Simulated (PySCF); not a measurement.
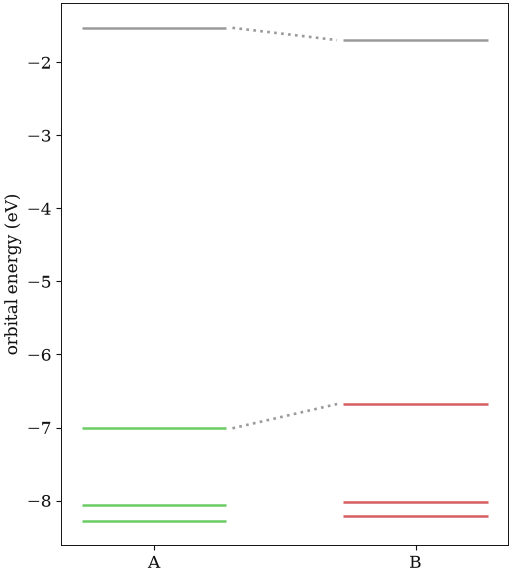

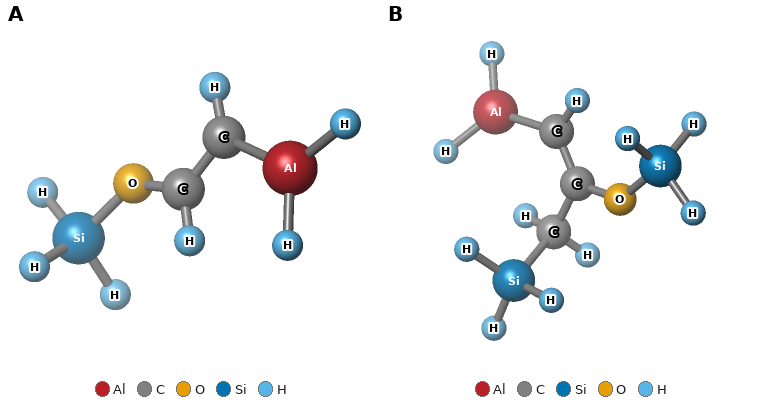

Related molecules: A is C₂H₇AlOSi, SMILES [AlH2]/[CH]=C/O[SiH3], singlet; B is C₃H₁₁AlOSi₂, SMILES [AlH2]/[CH]=C(\C[SiH3])O[SiH3], singlet. Frontier orbital energies, B3LYP/def2-SVPD with PySCF, at a GFN2-xTB geometry (no frequency check); drawn are at most three filled levels and, in grey, the LUMO with any level within 0.03 eV of it; dotted lines join the HOMOs and the LUMOs.

**What does the change do to the frontier levels?**

From A to B the HOMO rises by 0.33 eV and the LUMO falls by 0.17 eV, so the separation goes from 5.48 to 4.98 eV.

Caveats, for all or some of the runs: one conformer of a flexible molecule; the tight-binding geometry is rougher than a DFT one and adds to the error.

Of two timed runs behind this (TDDFT B3LYP/def2-SVPD; inputs of 12 to 18 atoms), the shorter took 53 s of wall time and the longer 1.7 min, on one thread of Intel Xeon at 2.5 GHz. The hosts were shared, so the times are rough.
